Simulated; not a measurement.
# Where O sits on Co(0001)

O atoms on one face of a Co(0001) slab of four planes, one for every nine atoms of the outermost plane. The atoms were relaxed with PBE. Deeper planes are drawn paler.

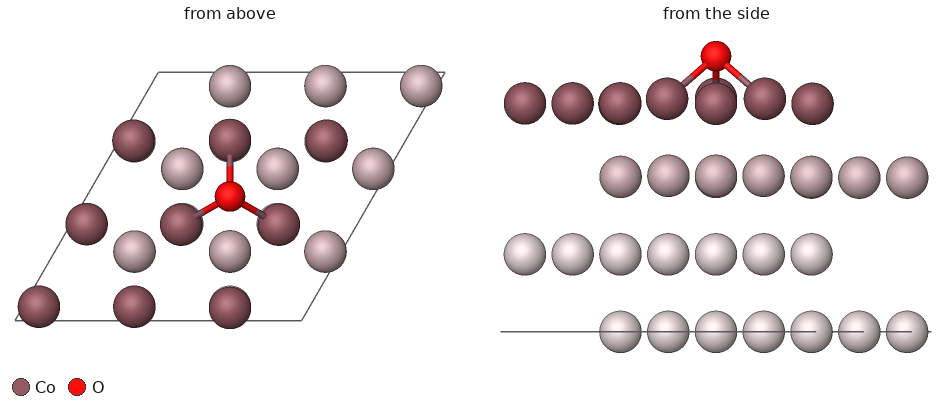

Each O sits in a hollow between three atoms, 1.20 Å above the outermost plane of Co, with O–Co distances of 1.86 Å. No atom of the second plane lies below it, which makes it the fcc hollow. Whether another site would be lower in energy isn't told by this run.

Run time: 43 min on 4 threads of Arm Neoverse N1, shared host (relaxation of atoms, PBE, spin-polarised, Co36O, 37 atoms, k-mesh 4×4×1, cutoff 420 eV).
